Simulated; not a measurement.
# CH6O2Si: molecular dynamics (part 1 of 6)

CH6O2Si, computed with RKS PBE0/6-31G.

It belongs to a series of runs on one base structure; here: dynamics from the start. Figures and captions count atoms from 1; the log counts them from 0 in places.

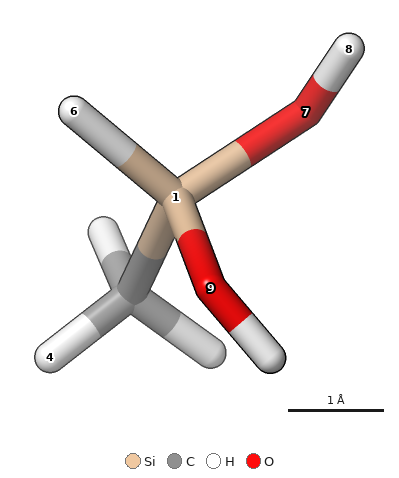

Figure 1. The structure as given in the input (stick view, seen at a tilt; atoms are numbered from 1 in the order of the input). Bond lengths as drawn: C–H 1.09 Å, C–Si 1.88 Å, H–O 0.97 Å, H–Si 1.50 Å and O–Si 1.72 Å.

The input
```yaml
crystal:
  periodic: [false, false, false]
  atoms:
    - { symbol: Si, position_ang: [-0.079735, -0.048005, 0.101009] }
    - { symbol: C, position_ang: [0.058069, 0.037669, 1.974965] }
    - { symbol: H, position_ang: [-0.927353, -0.08175, 2.435525] }
    - { symbol: H, position_ang: [0.723507, -0.741891, 2.35685] }
    - { symbol: H, position_ang: [0.450207, 1.013806, 2.275052] }
    - { symbol: H, position_ang: [1.212576, 0.13912, -0.631351] }
    - { symbol: O, position_ang: [-1.210251, 1.188056, -0.290443] }
    - { symbol: H, position_ang: [-1.449564, 1.429005, -1.195573] }
    - { symbol: O, position_ang: [-0.594798, -1.588684, -0.467567] }
    - { symbol: H, position_ang: [-1.38346, -2.043725, -0.140867] }
basis:
  gaussian: { orbitals: "6-31G" }
hamiltonian:
  xc: pbe0
md:
  timestep: 0.25
  n_steps: 250
  ensemble: nvt_nose_hoover
  temperature: 1000.0
  initial_velocities: maxwell_boltzmann
  seed: 473946
```

Launch command:
```bash
dft run input.yaml --threads 1 --pin off --max-ram 2048MiB --backend cpu --events-out ev --progress --plain --runs-dir out
```

The program's output
```
Engine: dft, aarch64-unknown-linux-gnu
Functional definition: PBE0
  parameter a = 0.25
  parameter kappa = 0.804
  parameter beta = 0.06672455060314922
  exchange = (1 - a)*pbe_x(kappa = kappa, mu = beta*pi^2/3) + a*exact_x
  correlation = pbe_c(beta = beta)
671 factors; integrals over basis functions are off by at most 1.6e-4 eV
mean field evaluation 1: about -13087.0836 eV, gradient 7.0e1 eV
mean field evaluation 2: about -13078.1085 eV, gradient 9.8e1 eV
mean field evaluation 4: about -13096.4289 eV, gradient 2.8e0 eV
mean field evaluation 8: about -13096.4811 eV, gradient 1.3e-1 eV
mean field -13096.48115428 eV, -481.2868053062 hartree, gradient 1.3e-5 eV, S^2 0.000000; 0 other end points of the search recorded, 0 dependent functions left out
the calculation of the forces begins
reference -13096.48117768 eV, -481.2868061661 hartree; 21, 21 occupied and 31, 31 virtual orbitals, 671 factors
md step     0: t =     0.00 fs  T =  1000.0 K  F+E_penalty+E_count = -13096.48115428 eV  E_kin = 1.034080 eV  conserved = -13095.44707429 eV  (25 SCF iters)
these checks for a lower state are left out or cut short: starts, cluster_reference, orbital_swaps, neighbouring_geometries, increment
671 factors; integrals over basis functions are off by at most 1.7e-4 eV
mean field evaluation 16: about -13096.4415 eV, gradient 6.5e-1 eV
mean field -13096.47585404 eV, -481.2866105257 hartree, gradient 2.1e-5 eV, S^2 0.000000; 0 other end points of the search recorded, 0 dependent functions left out
the calculation of the forces begins
reference -13096.47587744 eV, -481.2866113859 hartree; 21, 21 occupied and 31, 31 virtual orbitals, 671 factors
md step     1: t =     0.25 fs  T =   994.9 K  F+E_penalty+E_count = -13096.47585404 eV  E_kin = 1.028812 eV  conserved = -13095.44704170 eV  (24 SCF iters)
[... from here on the SCF iterations and repeated set-up lines of each step are left out, up to the last step ...]
md step     2: t =     0.50 fs  T =   980.2 K  F+E_penalty+E_count = -13096.46062818 eV  E_kin = 1.013656 eV  conserved = -13095.44697238 eV  (23 SCF iters)
md step     3: t =     0.75 fs  T =   957.0 K  F+E_penalty+E_count = -13096.43652546 eV  E_kin = 0.989649 eV  conserved = -13095.44687647 eV  (23 SCF iters)
md step     4: t =     1.00 fs  T =   926.7 K  F+E_penalty+E_count = -13096.40502899 eV  E_kin = 0.958267 eV  conserved = -13095.44676375 eV  (24 SCF iters)
md step     5: t =     1.25 fs  T =   890.9 K  F+E_penalty+E_count = -13096.36790208 eV  E_kin = 0.921262 eV  conserved = -13095.44664358 eV  (23 SCF iters)
md step     6: t =     1.50 fs  T =   851.5 K  F+E_penalty+E_count = -13096.32703899 eV  E_kin = 0.880521 eV  conserved = -13095.44652427 eV  (23 SCF iters)
md step     7: t =     1.75 fs  T =   810.3 K  F+E_penalty+E_count = -13096.28433205 eV  E_kin = 0.837929 eV  conserved = -13095.44641281 eV  (23 SCF iters)
md step     8: t =     2.00 fs  T =   769.1 K  F+E_penalty+E_count = -13096.24156034 eV  E_kin = 0.795262 eV  conserved = -13095.44631442 eV  (23 SCF iters)
md step     9: t =     2.25 fs  T =   729.2 K  F+E_penalty+E_count = -13096.20030434 eV  E_kin = 0.754096 eV  conserved = -13095.44623264 eV  (24 SCF iters)
md step    10: t =     2.50 fs  T =   692.2 K  F+E_penalty+E_count = -13096.16188613 eV  E_kin = 0.715751 eV  conserved = -13095.44616945 eV  (24 SCF iters)
md step    11: t =     2.75 fs  T =   658.8 K  F+E_penalty+E_count = -13096.12733421 eV  E_kin = 0.681255 eV  conserved = -13095.44612564 eV  (23 SCF iters)
md step    12: t =     3.00 fs  T =   629.9 K  F+E_penalty+E_count = -13096.09736881 eV  E_kin = 0.651329 eV  conserved = -13095.44610078 eV  (23 SCF iters)
md step    13: t =     3.25 fs  T =   605.7 K  F+E_penalty+E_count = -13096.07240445 eV  E_kin = 0.626388 eV  conserved = -13095.44609416 eV  (23 SCF iters)
md step    14: t =     3.50 fs  T =   586.6 K  F+E_penalty+E_count = -13096.05256257 eV  E_kin = 0.606555 eV  conserved = -13095.44610441 eV  (24 SCF iters)
md step    15: t =     3.75 fs  T =   572.2 K  F+E_penalty+E_count = -13096.03769135 eV  E_kin = 0.591680 eV  conserved = -13095.44613017 eV  (24 SCF iters)
md step    16: t =     4.00 fs  T =   562.2 K  F+E_penalty+E_count = -13096.02738759 eV  E_kin = 0.581361 eV  conserved = -13095.44617026 eV  (23 SCF iters)
md step    17: t =     4.25 fs  T =   556.0 K  F+E_penalty+E_count = -13096.02101882 eV  E_kin = 0.574966 eV  conserved = -13095.44622341 eV  (23 SCF iters)
md step    18: t =     4.50 fs  T =   552.8 K  F+E_penalty+E_count = -13096.01774636 eV  E_kin = 0.571659 eV  conserved = -13095.44628824 eV  (23 SCF iters)
md step    19: t =     4.75 fs  T =   551.6 K  F+E_penalty+E_count = -13096.01655171 eV  E_kin = 0.570423 eV  conserved = -13095.44636290 eV  (23 SCF iters)
md step    20: t =     5.00 fs  T =   551.3 K  F+E_penalty+E_count = -13096.01627118 eV  E_kin = 0.570098 eV  conserved = -13095.44644454 eV  (25 SCF iters)
md step    21: t =     5.25 fs  T =   550.7 K  F+E_penalty+E_count = -13096.01564550 eV  E_kin = 0.569427 eV  conserved = -13095.44652908 eV  (26 SCF iters)
md step    22: t =     5.50 fs  T =   548.4 K  F+E_penalty+E_count = -13096.01339056 eV  E_kin = 0.567134 eV  conserved = -13095.44661047 eV  (24 SCF iters)
md step    23: t =     5.75 fs  T =   543.5 K  F+E_penalty+E_count = -13096.00829564 eV  E_kin = 0.562014 eV  conserved = -13095.44668075 eV  (24 SCF iters)
md step    24: t =     6.00 fs  T =   534.8 K  F+E_penalty+E_count = -13095.99934968 eV  E_kin = 0.553067 eV  conserved = -13095.44673011 eV  (24 SCF iters)
md step    25: t =     6.25 fs  T =   521.9 K  F+E_penalty+E_count = -13095.98589158 eV  E_kin = 0.539641 eV  conserved = -13095.44674841 eV  (24 SCF iters)
md step    26: t =     6.50 fs  T =   504.4 K  F+E_penalty+E_count = -13095.96776708 eV  E_kin = 0.521592 eV  conserved = -13095.44672567 eV  (24 SCF iters)
md step    27: t =     6.75 fs  T =   483.0 K  F+E_penalty+E_count = -13095.94547019 eV  E_kin = 0.499418 eV  conserved = -13095.44665577 eV  (24 SCF iters)
md step    28: t =     7.00 fs  T =   458.7 K  F+E_penalty+E_count = -13095.92022839 eV  E_kin = 0.474348 eV  conserved = -13095.44653856 eV  (24 SCF iters)
md step    29: t =     7.25 fs  T =   433.5 K  F+E_penalty+E_count = -13095.89399321 eV  E_kin = 0.448324 eV  conserved = -13095.44638208 eV  (24 SCF iters)
md step    30: t =     7.50 fs  T =   409.9 K  F+E_penalty+E_count = -13095.86930208 eV  E_kin = 0.423865 eV  conserved = -13095.44620384 eV  (24 SCF iters)
md step    31: t =     7.75 fs  T =   390.5 K  F+E_penalty+E_count = -13095.84899964 eV  E_kin = 0.403792 eV  conserved = -13095.44602921 eV  (23 SCF iters)
md step    32: t =     8.00 fs  T =   378.0 K  F+E_penalty+E_count = -13095.83584345 eV  E_kin = 0.390834 eV  conserved = -13095.44588653 eV  (23 SCF iters)
md step    33: t =     8.25 fs  T =   374.4 K  F+E_penalty+E_count = -13095.83206338 eV  E_kin = 0.387196 eV  conserved = -13095.44580240 eV  (24 SCF iters)
md step    34: t =     8.50 fs  T =   381.2 K  F+E_penalty+E_count = -13095.83896380 eV  E_kin = 0.394167 eV  conserved = -13095.44579311 eV  (22 SCF iters)
md step    35: t =     8.75 fs  T =   398.3 K  F+E_penalty+E_count = -13095.85667241 eV  E_kin = 0.411873 eV  conserved = -13095.44586156 eV  (24 SCF iters)
md step    36: t =     9.00 fs  T =   424.8 K  F+E_penalty+E_count = -13095.88409521 eV  E_kin = 0.439233 eV  conserved = -13095.44599649 eV  (24 SCF iters)
md step    37: t =     9.25 fs  T =   458.5 K  F+E_penalty+E_count = -13095.91908813 eV  E_kin = 0.474129 eV  conserved = -13095.44617564 eV  (23 SCF iters)
md step    38: t =     9.50 fs  T =   496.8 K  F+E_penalty+E_count = -13095.95879663 eV  E_kin = 0.513732 eV  conserved = -13095.44637177 eV  (23 SCF iters)
md step    39: t =     9.75 fs  T =   536.6 K  F+E_penalty+E_count = -13096.00007654 eV  E_kin = 0.554928 eV  conserved = -13095.44655858 eV  (24 SCF iters)
md step    40: t =    10.00 fs  T =   575.1 K  F+E_penalty+E_count = -13096.03990400 eV  E_kin = 0.594712 eV  conserved = -13095.44671522 eV  (24 SCF iters)
md step    41: t =    10.25 fs  T =   609.7 K  F+E_penalty+E_count = -13096.07570397 eV  E_kin = 0.630522 eV  conserved = -13095.44682903 eV  (24 SCF iters)
md step    42: t =    10.50 fs  T =   638.7 K  F+E_penalty+E_count = -13096.10555864 eV  E_kin = 0.660445 eV  conserved = -13095.44689510 eV  (31 SCF iters)
md step    43: t =    10.75 fs  T =   660.8 K  F+E_penalty+E_count = -13096.12829426 eV  E_kin = 0.683303 eV  conserved = -13095.44691539 eV  (27 SCF iters)
md step    44: t =    11.00 fs  T =   675.6 K  F+E_penalty+E_count = -13096.14346369 eV  E_kin = 0.698641 eV  conserved = -13095.44689622 eV  (30 SCF iters)
md step    45: t =    11.25 fs  T =   683.3 K  F+E_penalty+E_count = -13096.15125597 eV  E_kin = 0.706638 eV  conserved = -13095.44684643 eV  (31 SCF iters)
md step    46: t =    11.50 fs  T =   684.6 K  F+E_penalty+E_count = -13096.15236319 eV  E_kin = 0.707975 eV  conserved = -13095.44677588 eV  (30 SCF iters)
md step    47: t =    11.75 fs  T =   680.5 K  F+E_penalty+E_count = -13096.14783070 eV  E_kin = 0.703686 eV  conserved = -13095.44669377 eV  (22 SCF iters)
md step    48: t =    12.00 fs  T =   672.1 K  F+E_penalty+E_count = -13096.13891226 eV  E_kin = 0.695015 eV  conserved = -13095.44660859 eV  (23 SCF iters)
md step    49: t =    12.25 fs  T =   660.8 K  F+E_penalty+E_count = -13096.12694045 eV  E_kin = 0.683289 eV  conserved = -13095.44652599 eV  (23 SCF iters)
md step    50: t =    12.50 fs  T =   647.7 K  F+E_penalty+E_count = -13096.11322572 eV  E_kin = 0.669813 eV  conserved = -13095.44645074 eV  (23 SCF iters)
md step    51: t =    12.75 fs  T =   634.2 K  F+E_penalty+E_count = -13096.09898017 eV  E_kin = 0.655795 eV  conserved = -13095.44638592 eV  (23 SCF iters)
md step    52: t =    13.00 fs  T =   621.1 K  F+E_penalty+E_count = -13096.08526737 eV  E_kin = 0.642298 eV  conserved = -13095.44633251 eV  (23 SCF iters)
md step    53: t =    13.25 fs  T =   609.4 K  F+E_penalty+E_count = -13096.07297597 eV  E_kin = 0.630210 eV  conserved = -13095.44629115 eV  (23 SCF iters)
md step    54: t =    13.50 fs  T =   599.8 K  F+E_penalty+E_count = -13096.06280683 eV  E_kin = 0.620233 eV  conserved = -13095.44626172 eV  (23 SCF iters)
md step    55: t =    13.75 fs  T =   592.7 K  F+E_penalty+E_count = -13096.05527071 eV  E_kin = 0.612878 eV  conserved = -13095.44624395 eV  (23 SCF iters)
md step    56: t =    14.00 fs  T =   588.4 K  F+E_penalty+E_count = -13096.05068940 eV  E_kin = 0.608469 eV  conserved = -13095.44623759 eV  (23 SCF iters)
md step    57: t =    14.25 fs  T =   587.1 K  F+E_penalty+E_count = -13096.04919707 eV  E_kin = 0.607139 eV  conserved = -13095.44624269 eV  (23 SCF iters)
md step    58: t =    14.50 fs  T =   588.8 K  F+E_penalty+E_count = -13096.05073947 eV  E_kin = 0.608835 eV  conserved = -13095.44625938 eV  (23 SCF iters)
md step    59: t =    14.75 fs  T =   593.1 K  F+E_penalty+E_count = -13096.05507232 eV  E_kin = 0.613314 eV  conserved = -13095.44628769 eV  (23 SCF iters)
md step    60: t =    15.00 fs  T =   599.7 K  F+E_penalty+E_count = -13096.06176193 eV  E_kin = 0.620144 eV  conserved = -13095.44632785 eV  (23 SCF iters)
md step    61: t =    15.25 fs  T =   608.0 K  F+E_penalty+E_count = -13096.07018969 eV  E_kin = 0.628706 eV  conserved = -13095.44637818 eV  (24 SCF iters)
md step    62: t =    15.50 fs  T =   617.2 K  F+E_penalty+E_count = -13096.07957246 eV  E_kin = 0.638221 eV  conserved = -13095.44643706 eV  (23 SCF iters)
md step    63: t =    15.75 fs  T =   626.4 K  F+E_penalty+E_count = -13096.08899620 eV  E_kin = 0.647778 eV  conserved = -13095.44650094 eV  (24 SCF iters)
md step    64: t =    16.00 fs  T =   634.8 K  F+E_penalty+E_count = -13096.09747407 eV  E_kin = 0.656395 eV  conserved = -13095.44656483 eV  (24 SCF iters)
md step    65: t =    16.25 fs  T =   641.2 K  F+E_penalty+E_count = -13096.10402808 eV  E_kin = 0.663100 eV  conserved = -13095.44662201 eV  (24 SCF iters)
md step    66: t =    16.50 fs  T =   645.1 K  F+E_penalty+E_count = -13096.10779376 eV  E_kin = 0.667036 eV  conserved = -13095.44666429 eV  (26 SCF iters)
md step    67: t =    16.75 fs  T =   645.6 K  F+E_penalty+E_count = -13096.10814199 eV  E_kin = 0.667581 eV  conserved = -13095.44668414 eV  (24 SCF iters)
md step    68: t =    17.00 fs  T =   642.6 K  F+E_penalty+E_count = -13096.10479885 eV  E_kin = 0.664467 eV  conserved = -13095.44667449 eV  (24 SCF iters)
md step    69: t =    17.25 fs  T =   636.2 K  F+E_penalty+E_count = -13096.09794712 eV  E_kin = 0.657880 eV  conserved = -13095.44663105 eV  (24 SCF iters)
md step    70: t =    17.50 fs  T =   627.1 K  F+E_penalty+E_count = -13096.08828114 eV  E_kin = 0.648511 eV  conserved = -13095.44655540 eV  (24 SCF iters)
md step    71: t =    17.75 fs  T =   616.5 K  F+E_penalty+E_count = -13096.07698487 eV  E_kin = 0.637537 eV  conserved = -13095.44645396 eV  (24 SCF iters)
md step    72: t =    18.00 fs  T =   605.9 K  F+E_penalty+E_count = -13096.06562375 eV  E_kin = 0.626510 eV  conserved = -13095.44633989 eV  (24 SCF iters)
md step    73: t =    18.25 fs  T =   596.8 K  F+E_penalty+E_count = -13096.05594417 eV  E_kin = 0.617160 eV  conserved = -13095.44623027 eV  (24 SCF iters)
md step    74: t =    18.50 fs  T =   591.0 K  F+E_penalty+E_count = -13096.04961139 eV  E_kin = 0.611135 eV  conserved = -13095.44614354 eV  (24 SCF iters)
md step    75: t =    18.75 fs  T =   589.6 K  F+E_penalty+E_count = -13096.04793258 eV  E_kin = 0.609727 eV  conserved = -13095.44609500 eV  (25 SCF iters)
md step    76: t =    19.00 fs  T =   593.4 K  F+E_penalty+E_count = -13096.05162773 eV  E_kin = 0.613650 eV  conserved = -13095.44609325 eV  (25 SCF iters)
md step    77: t =    19.25 fs  T =   602.4 K  F+E_penalty+E_count = -13096.06070208 eV  E_kin = 0.622911 eV  conserved = -13095.44613819 eV  (23 SCF iters)
md step    78: t =    19.50 fs  T =   615.8 K  F+E_penalty+E_count = -13096.07444854 eV  E_kin = 0.636813 eV  conserved = -13095.44622154 eV  (23 SCF iters)
md step    79: t =    19.75 fs  T =   632.5 K  F+E_penalty+E_count = -13096.09157279 eV  E_kin = 0.654078 eV  conserved = -13095.44632955 eV  (22 SCF iters)
md step    80: t =    20.00 fs  T =   650.9 K  F+E_penalty+E_count = -13096.11040261 eV  E_kin = 0.673049 eV  conserved = -13095.44644617 eV  (23 SCF iters)
md step    81: t =    20.25 fs  T =   669.1 K  F+E_penalty+E_count = -13096.12912921 eV  E_kin = 0.691934 eV  conserved = -13095.44655700 eV  (23 SCF iters)
md step    82: t =    20.50 fs  T =   685.7 K  F+E_penalty+E_count = -13096.14602947 eV  E_kin = 0.709019 eV  conserved = -13095.44665092 eV  (24 SCF iters)
md step    83: t =    20.75 fs  T =   699.0 K  F+E_penalty+E_count = -13096.15963859 eV  E_kin = 0.722847 eV  conserved = -13095.44672105 eV  (23 SCF iters)
md step    84: t =    21.00 fs  T =   708.2 K  F+E_penalty+E_count = -13096.16886048 eV  E_kin = 0.732321 eV  conserved = -13095.44676425 eV  (31 SCF iters)
md step    85: t =    21.25 fs  T =   712.5 K  F+E_penalty+E_count = -13096.17301974 eV  E_kin = 0.736765 eV  conserved = -13095.44678083 eV  (31 SCF iters)
md step    86: t =    21.50 fs  T =   711.7 K  F+E_penalty+E_count = -13096.17186302 eV  E_kin = 0.735922 eV  conserved = -13095.44677255 eV  (31 SCF iters)
md step    87: t =    21.75 fs  T =   705.9 K  F+E_penalty+E_count = -13096.16552577 eV  E_kin = 0.729920 eV  conserved = -13095.44674374 eV  (23 SCF iters)
md step    88: t =    22.00 fs  T =   695.5 K  F+E_penalty+E_count = -13096.15446829 eV  E_kin = 0.719212 eV  conserved = -13095.44669964 eV  (25 SCF iters)
md step    89: t =    22.25 fs  T =   681.3 K  F+E_penalty+E_count = -13096.13939423 eV  E_kin = 0.704495 eV  conserved = -13095.44664603 eV  (24 SCF iters)
md step    90: t =    22.50 fs  T =   664.0 K  F+E_penalty+E_count = -13096.12115959 eV  E_kin = 0.686617 eV  conserved = -13095.44658863 eV  (24 SCF iters)
md step    91: t =    22.75 fs  T =   644.5 K  F+E_penalty+E_count = -13096.10068276 eV  E_kin = 0.666490 eV  conserved = -13095.44653220 eV  (25 SCF iters)
md step    92: t =    23.00 fs  T =   623.8 K  F+E_penalty+E_count = -13096.07886764 eV  E_kin = 0.645015 eV  conserved = -13095.44648039 eV  (23 SCF iters)
md step    93: t =    23.25 fs  T =   602.5 K  F+E_penalty+E_count = -13096.05654678 eV  E_kin = 0.623021 eV  conserved = -13095.44643521 eV  (23 SCF iters)
md step    94: t =    23.50 fs  T =   581.4 K  F+E_penalty+E_count = -13096.03444936 eV  E_kin = 0.601237 eV  conserved = -13095.44639694 eV  (24 SCF iters)
md step    95: t =    23.75 fs  T =   561.2 K  F+E_penalty+E_count = -13096.01319299 eV  E_kin = 0.580282 eV  conserved = -13095.44636492 eV  (23 SCF iters)
md step    96: t =    24.00 fs  T =   542.2 K  F+E_penalty+E_count = -13095.99329217 eV  E_kin = 0.560671 eV  conserved = -13095.44633794 eV  (23 SCF iters)
md step    97: t =    24.25 fs  T =   524.9 K  F+E_penalty+E_count = -13095.97517536 eV  E_kin = 0.542834 eV  conserved = -13095.44631483 eV  (22 SCF iters)
md step    98: t =    24.50 fs  T =   509.8 K  F+E_penalty+E_count = -13095.95920212 eV  E_kin = 0.527134 eV  conserved = -13095.44629504 eV  (24 SCF iters)
md step    99: t =    24.75 fs  T =   496.9 K  F+E_penalty+E_count = -13095.94567271 eV  E_kin = 0.513870 eV  conserved = -13095.44627851 eV  (24 SCF iters)
md step   100: t =    25.00 fs  T =   486.7 K  F+E_penalty+E_count = -13095.93482806 eV  E_kin = 0.503285 eV  conserved = -13095.44626619 eV  (23 SCF iters)
md step   101: t =    25.25 fs  T =   479.2 K  F+E_penalty+E_count = -13095.92683761 eV  E_kin = 0.495547 eV  conserved = -13095.44625945 eV  (23 SCF iters)
md step   102: t =    25.50 fs  T =   474.6 K  F+E_penalty+E_count = -13095.92177873 eV  E_kin = 0.490734 eV  conserved = -13095.44626011 eV  (24 SCF iters)
md step   103: t =    25.75 fs  T =   472.7 K  F+E_penalty+E_count = -13095.91961024 eV  E_kin = 0.488804 eV  conserved = -13095.44626998 eV  (23 SCF iters)
md step   104: t =    26.00 fs  T =   473.4 K  F+E_penalty+E_count = -13095.92014541 eV  E_kin = 0.489569 eV  conserved = -13095.44629083 eV  (24 SCF iters)
md step   105: t =    26.25 fs  T =   476.4 K  F+E_penalty+E_count = -13095.92302805 eV  E_kin = 0.492674 eV  conserved = -13095.44632380 eV  (23 SCF iters)
md step   106: t =    26.50 fs  T =   481.2 K  F+E_penalty+E_count = -13095.92771752 eV  E_kin = 0.497579 eV  conserved = -13095.44636911 eV  (24 SCF iters)
md step   107: t =    26.75 fs  T =   487.0 K  F+E_penalty+E_count = -13095.93348712 eV  E_kin = 0.503559 eV  conserved = -13095.44642601 eV  (24 SCF iters)
md step   108: t =    27.00 fs  T =   492.9 K  F+E_penalty+E_count = -13095.93943995 eV  E_kin = 0.509720 eV  conserved = -13095.44649218 eV  (24 SCF iters)
md step   109: t =    27.25 fs  T =   498.1 K  F+E_penalty+E_count = -13095.94454787 eV  E_kin = 0.515036 eV  conserved = -13095.44656365 eV  (24 SCF iters)
md step   110: t =    27.50 fs  T =   501.3 K  F+E_penalty+E_count = -13095.94771583 eV  E_kin = 0.518420 eV  conserved = -13095.44663421 eV  (26 SCF iters)
md step   111: t =    27.75 fs  T =   501.7 K  F+E_penalty+E_count = -13095.94787591 eV  E_kin = 0.518808 eV  conserved = -13095.44669697 eV  (24 SCF iters)
md step   112: t =    28.00 fs  T =   498.3 K  F+E_penalty+E_count = -13095.94410304 eV  E_kin = 0.515282 eV  conserved = -13095.44674278 eV  (30 SCF iters)
md step   113: t =    28.25 fs  T =   490.5 K  F+E_penalty+E_count = -13095.93575115 eV  E_kin = 0.507203 eV  conserved = -13095.44676293 eV  (29 SCF iters)
md step   114: t =    28.50 fs  T =   478.1 K  F+E_penalty+E_count = -13095.92258729 eV  E_kin = 0.494343 eV  conserved = -13095.44674970 eV  (29 SCF iters)
md step   115: t =    28.75 fs  T =   461.3 K  F+E_penalty+E_count = -13095.90490420 eV  E_kin = 0.476997 eV  conserved = -13095.44669852 eV  (24 SCF iters)
md step   116: t =    29.00 fs  T =   441.0 K  F+E_penalty+E_count = -13095.88358165 eV  E_kin = 0.456039 eV  conserved = -13095.44661049 eV  (25 SCF iters)
md step   117: t =    29.25 fs  T =   418.6 K  F+E_penalty+E_count = -13095.86006745 eV  E_kin = 0.432911 eV  conserved = -13095.44649243 eV  (25 SCF iters)
md step   118: t =    29.50 fs  T =   396.0 K  F+E_penalty+E_count = -13095.83626467 eV  E_kin = 0.409499 eV  conserved = -13095.44635767 eV  (25 SCF iters)
md step   119: t =    29.75 fs  T =   375.2 K  F+E_penalty+E_count = -13095.81432371 eV  E_kin = 0.387938 eV  conserved = -13095.44622386 eV  (24 SCF iters)
```

Cost: the PBE0/6-31G dynamics run behind this (10 atoms in its input) took 10 min on one thread of Arm Neoverse V1, with a peak memory of 0.11 GiB. The host was shared, and the program was a development build.
